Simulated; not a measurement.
```sh
dft run in.yaml --threads 2 --pin off --events-out ev --progress --plain --max-ram 4352MiB
```

```yaml
crystal:
  periodic: [false, false, false]
  atoms:
    - {symbol: O, position_ang: [-0.748362, -3.311528, 0.436750]}
    - {symbol: C, position_ang: [-0.428152, 0.908266, -1.267940]}
    - {symbol: Si, position_ang: [0.113822, 0.097389, 0.163822]}
    - {symbol: Si, position_ang: [-0.072241, -2.042618, 0.983839]}
    - {symbol: H, position_ang: [-0.989596, 0.219556, -1.920644]}
    - {symbol: H, position_ang: [0.904127, 0.815004, 1.218924]}
    - {symbol: H, position_ang: [0.620782, -2.194937, 2.331529]}
basis:
  gaussian: {orbitals: "def2-TZVPPD.json"}
total_charge: -1
hamiltonian: {xc: pbe0, dispersion: d4}
output: {orbitals: {seedname: orbitals}}
```

Describe the molecule in this file.

It has 7 atoms: 1 carbon, 3 hydrogen, 1 oxygen and 2 silicon (CH₃OSi₂⁻). The point group is Cs. All atoms lie on one plane. Coordination: 1 C bent; 2 Si trigonal planar.

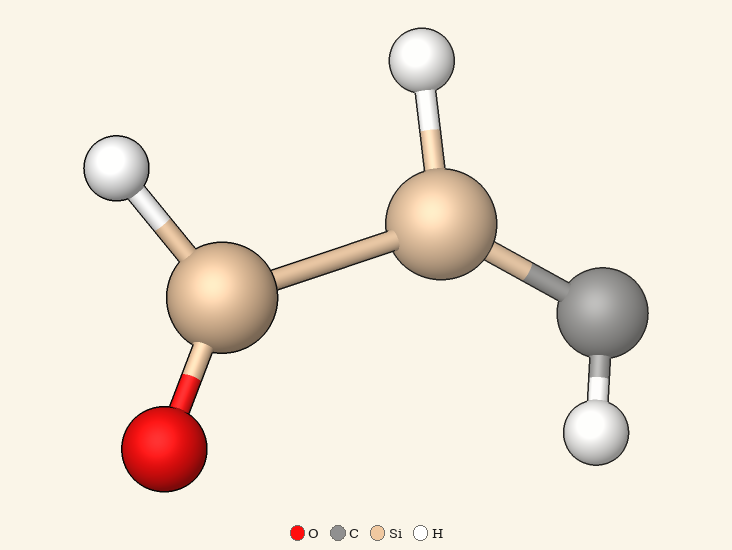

Timing: the PBE0-D4/def2-TZVPPD run behind this (7 atoms in its input) took 3.3 s on 2 threads of Intel Xeon 6975P-C. The host was shared with other jobs. The program was a development build.
